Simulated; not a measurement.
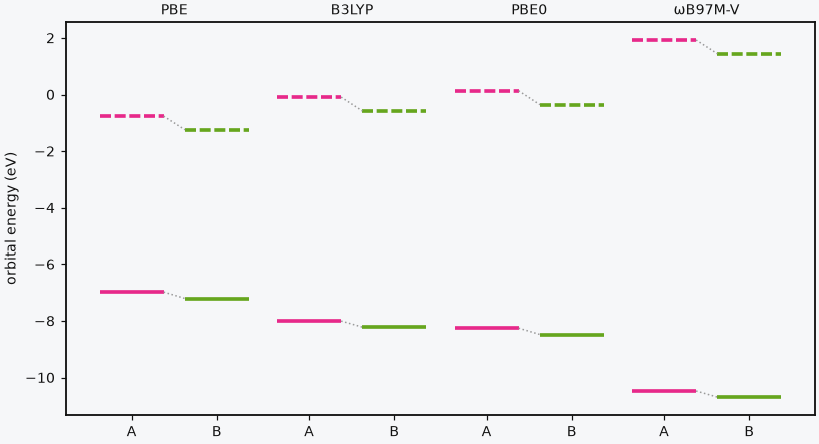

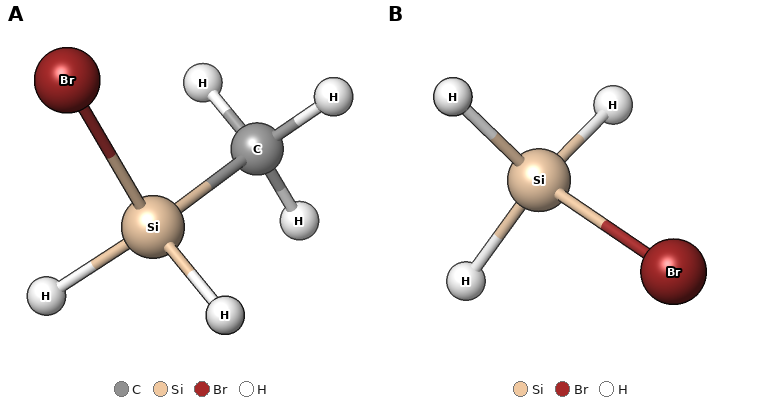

One change: A, CH₅BrSi (SMILES C[SiH2]Br), becomes B, SiH₃Br (SMILES [SiH3]Br). CH₃ on Si is replaced by H. HOMO (solid) and LUMO (dashed) computed in def2-TZVPP at PBE0-D4/def2-TZVP geometries, both minima by their frequencies, gas phase. Empty levels above zero depend strongly on the basis.

Q: What does the change do to HOMO and LUMO?

A: PBE: the HOMO falls by 0.23 eV, the LUMO falls by 0.48 eV, and the separation goes from 6.22 to 5.96 eV. B3LYP: the HOMO falls by 0.22 eV, the LUMO falls by 0.49 eV, and the separation goes from 7.92 to 7.64 eV. PBE0: the HOMO falls by 0.22 eV, the LUMO falls by 0.49 eV, and the separation goes from 8.39 to 8.12 eV. ωB97M-V: the HOMO falls by 0.22 eV, the LUMO falls by 0.49 eV, and the separation goes from 12.40 to 12.13 eV.

Q: Do the functionals agree on the effect?

A: They agree on the direction for both levels; the HOMO shift lies between −0.23 and −0.22 eV and the LUMO shift between −0.49 and −0.48 eV, while the separations themselves differ by up to 6.2 eV between functionals.
